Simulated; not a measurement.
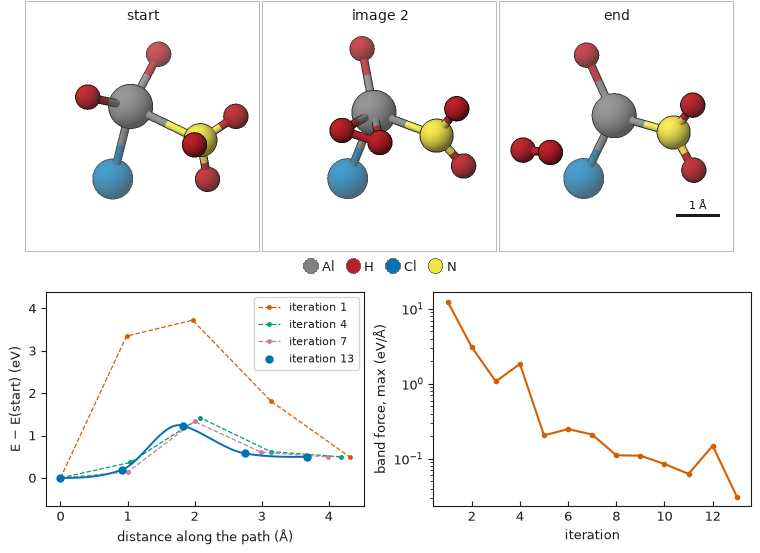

A search for the minimum-energy path of AlNH$_{5}$Cl by the nudged elastic band. Images are numbered from 0 (start) to 4 (end). The plot follows the band through its iterations. A ball-and-stick model, seen from a free direction.

Method: RKS PBE/def2-TZVP.

The input:
```yaml
crystal:
  periodic: [false, false, false]
  atoms:
    - { symbol: Al, position_ang: [-0.002079, -0.04464, 0.194541] }
    - { symbol: H, position_ang: [-0.240542, 0.878432, 1.480099] }
    - { symbol: H, position_ang: [1.445745, -0.186917, -0.474672] }
    - { symbol: Cl, position_ang: [-1.658549, -0.111815, -1.201769] }
    - { symbol: "N", position_ang: [-0.266475, -1.949022, 0.980752] }
    - { symbol: H, position_ang: [-1.047422, -2.383651, 0.476508] }
    - { symbol: H, position_ang: [0.561897, -2.537714, 0.854522] }
    - { symbol: H, position_ang: [-0.500074, -1.942473, 1.977819] }
basis:
  gaussian: { orbitals: def2-TZVP }
hamiltonian:
  xc: pbe
neb:
  order_check: false
  images: 3
  f_tol: 0.05
  max_iterations: 60
  climbing: false
  final_atoms:
    - { symbol: Al, position_ang: [0.03662013, -0.76721931, -0.27533194] }
    - { symbol: H, position_ang: [-0.49723868, 0.72469991, 2.20454339] }
    - { symbol: H, position_ang: [1.44012648, -0.04288309, -0.28674287] }
    - { symbol: Cl, position_ang: [-1.67888013, 0.18522113, -1.06486277] }
    - { symbol: "N", position_ang: [-0.14437719, -2.42702887, 0.31585035] }
    - { symbol: H, position_ang: [-1.01396415, -2.95179813, 0.32618759] }
    - { symbol: H, position_ang: [0.61712074, -2.9915073, 0.68043039] }
    - { symbol: H, position_ang: [-0.4669062, -0.00728434, 2.38772584] }
  initial_path:
    images:
      - { positions_ang: [[-0.002079, -0.04464, 0.194541], [-0.240542, 0.878432, 1.480099], [1.445745, -0.186917, -0.474672], [-1.658549, -0.111815, -1.201769], [-0.266475, -1.949022, 0.980752], [-1.047422, -2.383651, 0.476508], [0.561897, -2.537714, 0.854522], [-0.500074, -1.942473, 1.977819]] }
      - { positions_ang: [[0.0153452, -0.02407655, 0.10093583], [-0.15450755, 0.44206267, 1.69736115], [1.43447325, -0.09996937, -0.587298], [-1.74757136, -0.05624232, -1.20513196], [-0.28205579, -2.01770404, 0.84079586], [-0.86420017, -2.59849803, 0.25399166], [0.24494211, -2.44581584, 1.27796453], [-0.35392471, -1.47755652, 1.90918093]] }
      - { positions_ang: [[0.03276941, -0.0035131, 0.00733067], [-0.0684731, 0.00569333, 1.9146233], [1.42320151, -0.01302174, -0.699924], [-1.83659372, -0.00066965, -1.20849492], [-0.29763657, -2.08638607, 0.70083972], [-0.68097833, -2.81334506, 0.03147532], [-0.07201278, -2.35391768, 1.70140706], [-0.20777542, -1.01264004, 1.84054285]] }
      - { positions_ang: [[0.03469477, -0.3853662, -0.13400063], [-0.28285589, 0.36519662, 2.05958335], [1.43166399, -0.02795241, -0.49333343], [-1.75773692, 0.09227574, -1.13667884], [-0.22100688, -2.25670747, 0.50834503], [-0.84747124, -2.88257159, 0.17883145], [0.27255398, -2.67271249, 1.19091873], [-0.33734081, -0.50996219, 2.11413434]] }
      - { positions_ang: [[0.03662013, -0.76721931, -0.27533194], [-0.49723868, 0.72469991, 2.20454339], [1.44012648, -0.04288309, -0.28674287], [-1.67888013, 0.18522113, -1.06486277], [-0.14437719, -2.42702887, 0.31585035], [-1.01396415, -2.95179813, 0.32618759], [0.61712074, -2.9915073, 0.68043039], [-0.4669062, -0.00728434, 2.38772584]] }
```

Command:
```bash
dft run input.yaml --threads 4 --pin off --max-ram 5120MiB --backend cpu --events-out ev --progress --plain --runs-dir out
```

### Did the band converge, and can the barrier be trusted?

The run is converged, with reservations. The band converged in 13 iterations. The largest component of the band force went from 13 to 0.031 eV/Å. No image climbed, so unless symmetry puts the highest image on the saddle point, the true maximum along this path can be higher. So few images resolve the path coarsely. The first iteration put the highest image at 3.72 eV. The highest point, image 2, lies 1.23 eV above the start and 0.73 eV above the end; the end is at +0.50 eV relative to the start.

The run took 40 s on 4 threads of Arm Neoverse V2, on a shared host, peak memory 0.22 GiB.
